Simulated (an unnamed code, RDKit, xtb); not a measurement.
**C6H9NO: which of the isomers drawn lies lowest?**

Which of a sample of isomers of C6H9NO is the most stable in the gas at 298.15 K, and what are its properties? The sample is small against all isomers, and the most stable one of this formula need not be in it.

The funnel: GFN2-xTB relaxations, single points with a density functional, relaxations at B3LYP-D3(BJ)/def2-SVP, harmonic vibrations (at GFN2-xTB), and a last energy at a higher level. All values are calculated.

## (1) Candidates

Isomers were taken from a list of plausible structures; this is a sample, not all of them. That gives 3 candidates.

| label | SMILES | spin |
| --- | --- | --- |
| c585 | C=NCC1=C(O)CC1 | singlet |
| c603 | C=NC[C@@H]1CCC1=O | singlet |
| c672 | C=NC[C@@H]1CC=C1O | singlet |

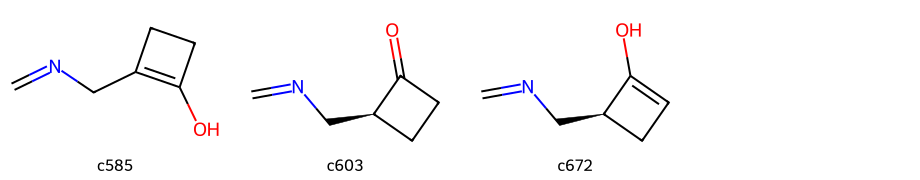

Structural formulas of the candidates.

Candidates are built by distance geometry, with a force field where one applies, in up to four conformers (letters a to d).

## (2) First filter: tight binding

All 9 starts are relaxed the same way. One of them, c585a (taken from a list of tautomers, embedded by distance geometry and MMFF94), in full:

start.xyz

```xyz
17
c585a
C      1.741982    -0.063140     2.769765
C      1.307748    -1.165582     0.763999
C     -0.081430    -1.831505     0.809857
C     -1.317110    -1.392535     1.095929
C     -1.994237    -2.664299     0.865906
C     -0.601604    -3.219463     0.469050
N      1.314228     0.097641     1.523272
O     -1.801152    -0.206752     1.485202
H      1.812835     0.834948     3.447675
H      2.146571    -1.017755     3.163432
H      1.568566    -0.900030    -0.236826
H      2.057261    -1.870007     1.108356
H     -1.031791     0.382535     1.514975
H     -2.413883    -3.204488     1.756901
H     -2.694242    -2.650591     0.035831
H     -0.465726    -3.492389    -0.572188
H     -0.240882    -3.998812     1.108579
```

Launch:

```
$ xtb start.xyz --gfn 2 --opt
```

Standard output, shortened:

```text
* xtb version 6.7.1
[...]
          :  # basis functions                  41          :
[...]
          :  # electrons                        44          :
[...]
          :  Hamiltonian                  GFN2-xTB          :
[...]
          :  net charge                          0          :
          :  unpaired electrons                  0          :
[...]
   *** convergence criteria satisfied after 11 iterations ***
[...]
   *** GEOMETRY OPTIMIZATION CONVERGED AFTER 18 ITERATIONS ***
[...]
   *** convergence criteria satisfied after 3 iterations ***
[...]
         ::                     SUMMARY                     ::
         :::::::::::::::::::::::::::::::::::::::::::::::::::::
         :: total energy             -24.348964698762 Eh    ::
         :: gradient norm              0.000940266038 Eh/a0 ::
         :: HOMO-LUMO gap              2.967402230532 eV    ::
         ::.................................................::
         :: SCC energy               -24.678907113503 Eh    ::
         :: -> isotropic ES            0.026036145652 Eh    ::
         :: -> anisotropic ES          0.001833610155 Eh    ::
         :: -> anisotropic XC          0.016479022593 Eh    ::
         :: -> dispersion             -0.011208309606 Eh    ::
         :: repulsion energy           0.329942414740 Eh    ::
         :: add. restraining           0.000000000000 Eh    ::
         :: total charge              -0.000000000000 e     ::
         :::::::::::::::::::::::::::::::::::::::::::::::::::::
[...]
        22        2.0000           -0.3576836              -9.7331 (HOMO)
        23                         -0.2486336              -6.7657 (LUMO)
[...]
     #   Z          covCN         q      C6AA      α(0)
     1   6 C        2.797     0.037    27.166     8.538
     2   6 C        3.769     0.022    20.232     6.410
     3   6 C        3.248    -0.069    28.630     8.665
     4   6 C        3.150     0.129    24.933     8.167
     5   6 C        4.103    -0.071    21.775     6.628
     6   6 C        4.136    -0.064    21.632     6.606
     7   7 N        1.828    -0.213    26.459     7.622
     8   8 O        1.658    -0.388    20.622     6.130
     9   1 H        0.926     0.048     2.349     2.397
    10   1 H        0.924     0.014     2.830     2.631
    11   1 H        0.923     0.051     2.309     2.376
    12   1 H        0.923     0.017     2.784     2.609
    13   1 H        0.805     0.318     0.669     1.285
    14   1 H        0.925     0.048     2.346     2.395
[...]
molecular dipole:
                 x           y           z       tot (Debye)
 q only:        0.369      -0.107      -0.010
   full:        0.865      -0.268       0.140       2.330
molecular quadrupole (traceless):
[...]
          | TOTAL ENERGY              -24.348964698762 Eh   |
          | GRADIENT NORM               0.000940266038 Eh/α |
          | HOMO-LUMO GAP               2.967402230532 eV   |
           -------------------------------------------------
[...]
```

Hardware: 2 threads of Intel Xeon at 2.50GHz (Skylake/Cascade Lake), shared host.

## (3) The minima found

9 of the 9 relaxations converged. 9 distinct structures remain:

| label | start | SMILES after | spin | energy (kcal/mol) |
| --- | --- | --- | --- | --- |
| c603b | drawn | C=NC[C@@H]1CCC1=O | singlet | 0.0 |
| c603a | drawn | C=NC[C@@H]1CCC1=O | singlet | 0.8 |
| c603c | drawn | C=NC[C@@H]1CCC1=O | singlet | 0.8 |
| c585a | drawn | C=NCC1=C(O)CC1 | singlet | 11.5 |
| c672a | drawn | C=NC[C@@H]1CC=C1O | singlet | 14.0 |
| c585b | drawn | C=NCC1=C(O)CC1 | singlet | 14.5 |
| c672c | drawn | C=NC[C@@H]1CC=C1O | singlet | 16.0 |
| c672b | drawn | C=NC[C@@H]1CC=C1O | singlet | 16.0 |
| c672d | drawn | C=NC[C@@H]1CC=C1O | singlet | 17.3 |

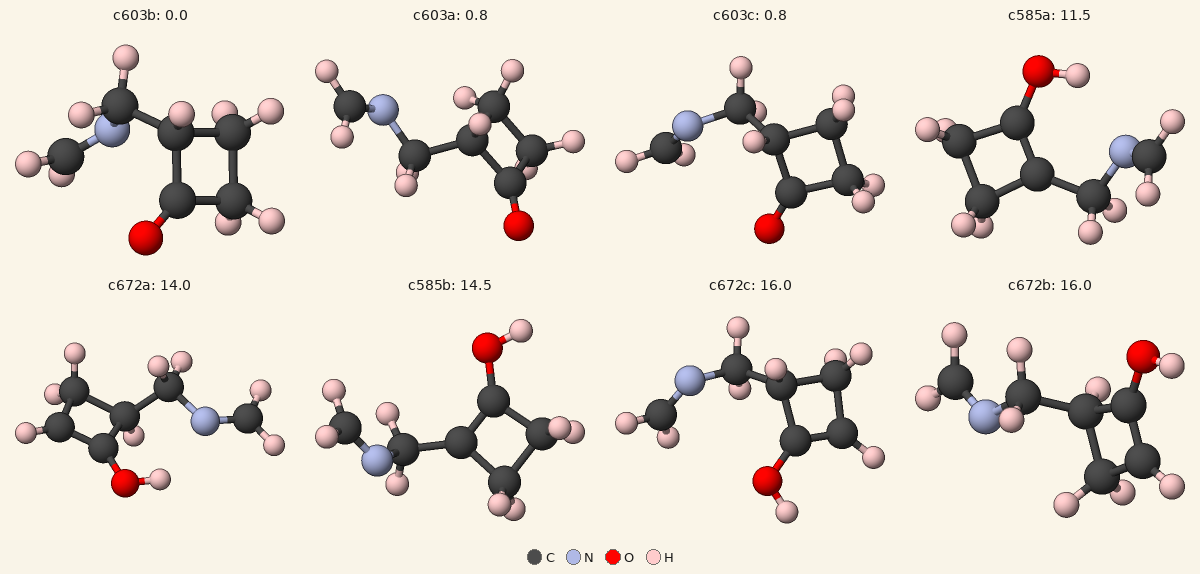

The 8 lowest minima that did not fall apart, with their GFN2-xTB energies in kcal/mol.

## (4) Screening with a density functional

A choice of the minima (the low ones first, few conformers of a pattern, up to a cap) and the lowest that fell apart get a single point at r2SCAN-D4/def2-SVP on the tight-binding geometry, and one at HF/STO-3G for comparison. Some singlets are also tried as triplets at the same geometry (label ending in t). Within 40 kcal/mol but not screened, among others: c603c, c672b, c672d. The first, c603b:

input.yaml

```yaml
crystal:
  periodic: [false, false, false]
  atoms:
    - {symbol: C, position_ang: [1.045403, -1.345771, 1.546287]}
    - {symbol: C, position_ang: [0.239940, 0.811648, 1.197856]}
    - {symbol: C, position_ang: [-0.916589, 1.094223, 0.235329]}
    - {symbol: C, position_ang: [-2.327983, 0.707261, 0.724792]}
    - {symbol: C, position_ang: [-2.458332, -0.307740, -0.425312]}
    - {symbol: C, position_ang: [-1.064058, 0.063086, -0.873392]}
    - {symbol: N, position_ang: [0.120976, -0.521234, 1.710847]}
    - {symbol: O, position_ang: [-0.336086, -0.320960, -1.741753]}
    - {symbol: H, position_ang: [1.986583, -1.126372, 1.030531]}
    - {symbol: H, position_ang: [0.919773, -2.344266, 1.938349]}
    - {symbol: H, position_ang: [0.163055, 1.494206, 2.050838]}
    - {symbol: H, position_ang: [1.197779, 0.983693, 0.679847]}
    - {symbol: H, position_ang: [-0.824186, 2.114763, -0.140600]}
    - {symbol: H, position_ang: [-2.318844, 0.250829, 1.710186]}
    - {symbol: H, position_ang: [-3.051821, 1.518213, 0.700503]}
    - {symbol: H, position_ang: [-2.549758, -1.349100, -0.122458]}
    - {symbol: H, position_ang: [-3.228144, -0.092782, -1.164176]}
basis:
  gaussian:
    orbitals: def2-SVP
total_charge: 0
hamiltonian:
  xc: r2scan
  dispersion: d4
scf:
  lower_state_search: off
output:
  orbitals: {seedname: orbitals}
```

Launch:

```
$ dft run input.yaml --threads 2 --pin off --max-ram 5220MiB --events-out events.jsonl --progress --plain --runs-dir runs
```

Standard output, shortened:

```text
Warning: RAYON_NUM_THREADS=2 ignored (pool sized by the plan → 2); use --threads N
Functional definition: r2SCAN
  name "r2SCAN"
[...]
1785 factors; their error is unknown
[...]
mean field -9891.01476794 eV, -363.4880883512 hartree, gradient 2.6e-6 eV, S^2 0.000000; 0 other end points of the search recorded, 0 dependent functions left out
reference -9891.01477886 eV, -363.4880887526 hartree; 30, 30 occupied and 127, 127 virtual orbitals, 1785 factors
Total energy: -9891.12853920 eV, -363.4922693681 hartree
Checks for a lower state left out: stability, starts, cluster_reference, orbital_swaps, neighbouring_geometries, increment
```

Run time: 7.8 s. Hardware: 2 threads of Intel Xeon at 2.50GHz (Skylake/Cascade Lake), shared host; peak memory 0.22 GiB.

Relative energies in kcal/mol, each column from its lowest structure that stays in one piece:

| label | SMILES | spin | GFN2-xTB | HF/STO-3G | r2SCAN-D4/def2-SVP |
| --- | --- | --- | --- | --- | --- |
| c603b | C=NC[C@@H]1CCC1=O | singlet | 0.0 | 0.0 | 0.0 |
| c603a | C=NC[C@@H]1CCC1=O | singlet | 0.8 | 0.2 | 1.4 |
| c585a | C=NCC1=C(O)CC1 | singlet | 11.5 | 20.1 | 11.2 |
| c672a | C=NC[C@@H]1CC=C1O | singlet | 14.0 | 23.9 | 12.8 |
| c585b | C=NCC1=C(O)CC1 | singlet | 14.5 | 23.9 | 17.3 |
| c672c | C=NC[C@@H]1CC=C1O | singlet | 16.0 | 26.6 | 17.3 |
| c603bt | C=NC[C@@H]1CCC1=O | triplet | – | – | 80.0 |
| c585at | C=NCC1=C(O)CC1 | triplet | – | – | 107.5 |

## (5) Relaxing the best candidates

3 candidates are relaxed at B3LYP-D3(BJ)/def2-SVP (chosen among the lowest in one piece, one conformer a pattern). The first, c603b:

input.yaml

```yaml
crystal:
  periodic: [false, false, false]
  atoms:
    - symbol: C
      position_ang: [1.045403, -1.345771, 1.546287]
    - symbol: C
      position_ang: [0.239940, 0.811648, 1.197856]
    - symbol: C
      position_ang: [-0.916589, 1.094223, 0.235329]
    - symbol: C
      position_ang: [-2.327983, 0.707261, 0.724792]
    - symbol: C
      position_ang: [-2.458332, -0.307740, -0.425312]
    - symbol: C
      position_ang: [-1.064058, 0.063086, -0.873392]
    - symbol: N
      position_ang: [0.120976, -0.521234, 1.710847]
    - symbol: O
      position_ang: [-0.336086, -0.320960, -1.741753]
    - symbol: H
      position_ang: [1.986583, -1.126372, 1.030531]
    - symbol: H
      position_ang: [0.919773, -2.344266, 1.938349]
    - symbol: H
      position_ang: [0.163055, 1.494206, 2.050838]
    - symbol: H
      position_ang: [1.197779, 0.983693, 0.679847]
    - symbol: H
      position_ang: [-0.824186, 2.114763, -0.140600]
    - symbol: H
      position_ang: [-2.318844, 0.250829, 1.710186]
    - symbol: H
      position_ang: [-3.051821, 1.518213, 0.700503]
    - symbol: H
      position_ang: [-2.549758, -1.349100, -0.122458]
    - symbol: H
      position_ang: [-3.228144, -0.092782, -1.164176]
basis:
  gaussian:
    orbitals: def2-SVP
hamiltonian:
  xc: {name: B3LYP}
  dispersion: d3bj
scf:
  lower_state_search: off
relax:
  f_tol: 0.006
```

Launch:

```
$ dft run input.yaml --threads 2 --pin off --max-ram 5220MiB --events-out events.jsonl --progress --plain --runs-dir runs
```

Standard output:

```text
Warning: RAYON_NUM_THREADS=2 ignored (pool sized by the plan → 2); use --threads N
The last accepted step is kept in runs//last_step.txt (removed where the run ends without a failure and the disk answers)
Functional definition: B3LYP
  name "B3LYP"
  parameter a0 = 0.2
  parameter ax = 0.72
  parameter ac = 0.81
  exchange = (1 - a0 - ax)*slater_x + ax*b88_x + a0*exact_x
  correlation = (1 - ac)*vwn_rpa_c + ac*lyp_c
these checks for a lower state are left out or cut short: stability, starts, cluster_reference, orbital_swaps, neighbouring_geometries, increment
1801 factors; integrals over basis functions are off by at most 3.1e-4 eV
mean field evaluation 1: about -9886.4104 eV, gradient 6.6e1 eV
mean field evaluation 2: about -9879.7880 eV, gradient 8.8e1 eV
mean field evaluation 4: about -9896.7784 eV, gradient 4.6e0 eV
mean field evaluation 8: about -9896.8714 eV, gradient 8.8e-2 eV
mean field evaluation 16: about -9896.8714 eV, gradient 2.8e-5 eV
mean field -9896.87141304 eV, -363.7033160890 hartree, gradient 5.7e-6 eV, S^2 0.000000; 0 other end points of the search recorded, 0 dependent functions left out
the calculation of the forces begins
reference -9896.87166784 eV, -363.7033254527 hartree; 30, 30 occupied and 127, 127 virtual orbitals, 1801 factors
relax step   1: F+E_penalty+E_count = -9897.58891992 eV  Δ(F+E_penalty+E_count) = +0.000e0 eV  max|allowed force component| = 8.471e-1 eV/Å  Δτ_max = 0.0000 Å  (16 SCF iters, accepted)
these checks for a lower state are left out or cut short: stability, starts, cluster_reference, orbital_swaps, neighbouring_geometries, increment
1801 factors; integrals over basis functions are off by at most 3.3e-4 eV
mean field -9896.94152809 eV, -363.7058927695 hartree, gradient 2.6e-6 eV, S^2 0.000000; 0 other end points of the search recorded, 0 dependent functions left out
the calculation of the forces begins
reference -9896.94178578 eV, -363.7059022394 hartree; 30, 30 occupied and 127, 127 virtual orbitals, 1801 factors
relax step   2: F+E_penalty+E_count = -9897.65070669 eV  Δ(F+E_penalty+E_count) = -6.179e-2 eV  max|allowed force component| = 2.363e-1 eV/Å  Δτ_max = 0.0607 Å  (22 SCF iters, accepted)
these checks for a lower state are left out or cut short: stability, starts, cluster_reference, orbital_swaps, neighbouring_geometries, increment
1801 factors; integrals over basis functions are off by at most 3.3e-4 eV
mean field evaluation 32: about -9896.9422 eV, gradient 1.7e-6 eV
mean field -9896.94221874 eV, -363.7059181504 hartree, gradient 1.8e-6 eV, S^2 0.000000; 0 other end points of the search recorded, 0 dependent functions left out
the calculation of the forces begins
reference -9896.94247783 eV, -363.7059276715 hartree; 30, 30 occupied and 127, 127 virtual orbitals, 1801 factors
relax step   3: F+E_penalty+E_count = -9897.64901805 eV  Δ(F+E_penalty+E_count) = +1.689e-3 eV  max|allowed force component| = 4.593e-1 eV/Å  Δτ_max = 0.0897 Å  (22 SCF iters, rejected (line search))
[... from here on, the SCF cycles and remarks between the steps are left out ...]
relax step   4: F+E_penalty+E_count = -9897.65794491 eV  Δ(F+E_penalty+E_count) = -7.238e-3 eV  max|allowed force component| = 1.491e-1 eV/Å  Δτ_max = 0.0448 Å  (21 SCF iters, accepted)
relax step   5: F+E_penalty+E_count = -9897.66103649 eV  Δ(F+E_penalty+E_count) = -3.092e-3 eV  max|allowed force component| = 7.660e-2 eV/Å  Δτ_max = 0.0332 Å  (22 SCF iters, accepted)
relax step   6: F+E_penalty+E_count = -9897.66164477 eV  Δ(F+E_penalty+E_count) = -6.083e-4 eV  max|allowed force component| = 3.347e-2 eV/Å  Δτ_max = 0.0060 Å  (15 SCF iters, accepted)
relax step   7: F+E_penalty+E_count = -9897.66282832 eV  Δ(F+E_penalty+E_count) = -1.184e-3 eV  max|allowed force component| = 4.955e-2 eV/Å  Δτ_max = 0.0541 Å  (22 SCF iters, accepted)
relax step   8: F+E_penalty+E_count = -9897.66388873 eV  Δ(F+E_penalty+E_count) = -1.060e-3 eV  max|allowed force component| = 7.179e-2 eV/Å  Δτ_max = 0.0817 Å  (21 SCF iters, accepted)
relax step   9: F+E_penalty+E_count = -9897.66467758 eV  Δ(F+E_penalty+E_count) = -7.888e-4 eV  max|allowed force component| = 8.097e-2 eV/Å  Δτ_max = 0.0590 Å  (22 SCF iters, accepted)
relax step  10: F+E_penalty+E_count = -9897.66588242 eV  Δ(F+E_penalty+E_count) = -1.205e-3 eV  max|allowed force component| = 1.293e-1 eV/Å  Δτ_max = 0.0770 Å  (21 SCF iters, accepted)
relax step  11: F+E_penalty+E_count = -9897.66717954 eV  Δ(F+E_penalty+E_count) = -1.297e-3 eV  max|allowed force component| = 1.130e-1 eV/Å  Δτ_max = 0.0331 Å  (21 SCF iters, accepted)
relax step  12: F+E_penalty+E_count = -9897.65645680 eV  Δ(F+E_penalty+E_count) = +1.072e-2 eV  max|allowed force component| = 4.282e-1 eV/Å  Δτ_max = 0.1361 Å  (20 SCF iters, rejected (line search))
relax step  13: F+E_penalty+E_count = -9897.66753068 eV  Δ(F+E_penalty+E_count) = -3.511e-4 eV  max|allowed force component| = 1.496e-1 eV/Å  Δτ_max = 0.0649 Å  (21 SCF iters, accepted)
relax step  14: F+E_penalty+E_count = -9897.66952973 eV  Δ(F+E_penalty+E_count) = -1.999e-3 eV  max|allowed force component| = 8.635e-2 eV/Å  Δτ_max = 0.0428 Å  (21 SCF iters, accepted)
relax step  15: F+E_penalty+E_count = -9897.66916099 eV  Δ(F+E_penalty+E_count) = +3.687e-4 eV  max|allowed force component| = 1.253e-1 eV/Å  Δτ_max = 0.0388 Å  (22 SCF iters, rejected (line search))
relax step  16: F+E_penalty+E_count = -9897.67036418 eV  Δ(F+E_penalty+E_count) = -8.345e-4 eV  max|allowed force component| = 2.492e-2 eV/Å  Δτ_max = 0.0189 Å  (21 SCF iters, accepted)
relax step  17: F+E_penalty+E_count = -9897.67046481 eV  Δ(F+E_penalty+E_count) = -1.006e-4 eV  max|allowed force component| = 2.090e-2 eV/Å  Δτ_max = 0.0087 Å  (15 SCF iters, accepted)
relax step  18: F+E_penalty+E_count = -9897.67052544 eV  Δ(F+E_penalty+E_count) = -6.064e-5 eV  max|allowed force component| = 1.114e-2 eV/Å  Δτ_max = 0.0130 Å  (22 SCF iters, accepted)
relax step  19: F+E_penalty+E_count = -9897.67053273 eV  Δ(F+E_penalty+E_count) = -7.284e-6 eV  max|allowed force component| = 7.862e-3 eV/Å  Δτ_max = 0.0037 Å  (14 SCF iters, accepted)
relax step  20: F+E_penalty+E_count = -9897.67053393 eV  Δ(F+E_penalty+E_count) = -1.203e-6 eV  max|allowed force component| = 6.431e-3 eV/Å  Δτ_max = 0.0014 Å  (14 SCF iters, accepted)
these checks for a lower state are left out or cut short: stability, starts, cluster_reference, orbital_swaps, neighbouring_geometries, increment
1801 factors; integrals over basis functions are off by at most 3.3e-4 eV
mean field -9896.96803222 eV, -363.7068667782 hartree, gradient 1.3e-6 eV, S^2 0.000000; 0 other end points of the search recorded, 0 dependent functions left out
the calculation of the forces begins
reference -9896.96829628 eV, -363.7068764821 hartree; 30, 30 occupied and 127, 127 virtual orbitals, 1801 factors
relax step  21: F+E_penalty+E_count = -9897.67053839 eV  Δ(F+E_penalty+E_count) = -4.459e-6 eV  max|allowed force component| = 1.346e-3 eV/Å  Δτ_max = 0.0006 Å  (13 SCF iters, accepted)
Total energy: -9897.67080245 eV, -363.7326931077 hartree
Atom 0 at     1.177810    -1.292299     1.626186 Å, force    -0.000355     0.000607     0.000126 eV/Å
Atom 1 at     0.268374     0.815627     1.203008 Å, force    -0.000724    -0.000434    -0.001346 eV/Å
Atom 2 at    -0.924014     1.006484     0.268556 Å, force    -0.000253     0.001061    -0.000343 eV/Å
Atom 3 at    -2.363636     0.641879     0.744168 Å, force     0.000117    -0.000321    -0.000021 eV/Å
Atom 4 at    -2.590166    -0.203325    -0.544098 Å, force     0.000362    -0.000153     0.000240 eV/Å
Atom 5 at    -1.096855    -0.042285    -0.844337 Å, force    -0.000162    -0.000676     0.000370 eV/Å
Atom 6 at     0.219623    -0.491673     1.825769 Å, force     0.000826    -0.000311     0.000984 eV/Å
Atom 7 at    -0.319943    -0.599602    -1.568026 Å, force    -0.000204     0.000096     0.000269 eV/Å
Atom 8 at     2.064275    -1.042368     1.008869 Å, force     0.000766     0.000051     0.000442 eV/Å
Atom 9 at     1.151470    -2.295958     2.075821 Å, force    -0.000341    -0.000243    -0.000568 eV/Å
Atom 10 at     0.221777     1.576406     2.001938 Å, force     0.000057    -0.000453     0.000062 eV/Å
Atom 11 at     1.203838     0.981688     0.629416 Å, force    -0.000272    -0.000001     0.000138 eV/Å
Atom 12 at    -0.879598     2.015444    -0.177959 Å, force    -0.000121     0.000166    -0.000226 eV/Å
Atom 13 at    -2.337292     0.022710     1.649817 Å, force     0.000209    -0.000007     0.000070 eV/Å
Atom 14 at    -3.046884     1.488666     0.892145 Å, force    -0.000059    -0.000025     0.000000 eV/Å
Atom 15 at    -2.934136    -1.242901    -0.428769 Å, force    -0.000175     0.000418    -0.000203 eV/Å
Atom 16 at    -3.216936     0.291206    -1.304830 Å, force     0.000329     0.000226     0.000006 eV/Å
Dipole moment:    -0.079788     0.280702     0.207851 e Å
Checks for a lower state left out: stability, starts, cluster_reference, orbital_swaps, neighbouring_geometries, increment
```

It took 4.8 min on 2 threads of Intel Xeon at 2.50GHz (Skylake/Cascade Lake), shared host; peak memory 0.45 GiB.

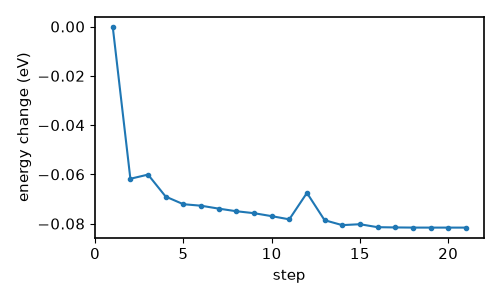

Energy along the run, all evaluated steps.

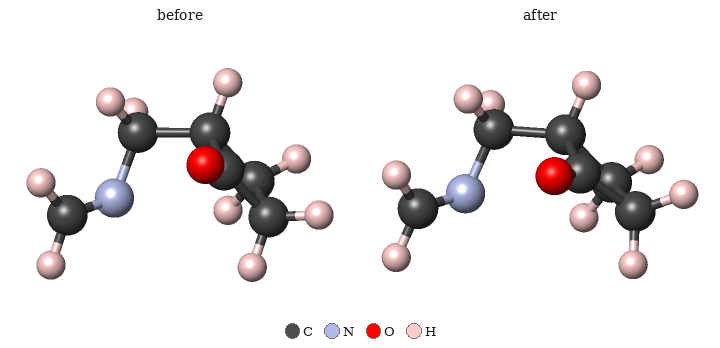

Before and after, at one scale.

After the run. Some bond lengths: C2–C3 1.527 Å, C3–C4 1.559 Å, C4–C5 1.557 Å, C3–C6 1.539 Å, C5–C6 1.532 Å, C1–N7 1.264 Å, C2–N7 1.449 Å, C6–O8 1.199 Å, C1–H9 1.109 Å, C1–H10 1.100 Å, C2–H11 1.104 Å, C2–H12 1.110 Å, C3–H13 1.104 Å, C4–H14 1.097 Å, C4–H15 1.098 Å, C5–H16 1.101 Å. Some angles: C2–C3–C4 120.3°, C2–C3–C6 116.4°, C4–C3–C6 87.6°, C3–C2–N7 110.5°, C3–C4–C5 90.5°, C4–C5–C6 87.9°, C3–C6–C5 92.3°, C3–C6–O8 132.9°, C5–C6–O8 134.5°, C1–N7–C2 118.6°.

## (6) The relaxed candidates

| label | spin | r2SCAN-D4/def2-SVP (kcal/mol) | B3LYP-D3(BJ)/def2-SVP, relaxed (kcal/mol) | time |
| --- | --- | --- | --- | --- |
| c603b | singlet | 0.0 | 0.0 | 4.8 min |
| c585a | singlet | 11.2 | 11.7 | 3.5 min |
| c672a | singlet | 12.8 | 13.3 | 2.1 min |

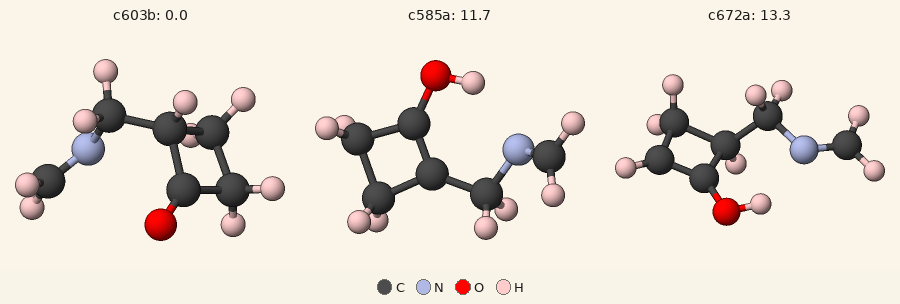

The relaxed structures, with energies at B3LYP-D3(BJ)/def2-SVP in kcal/mol.

(Continued in part 2 of 2.)
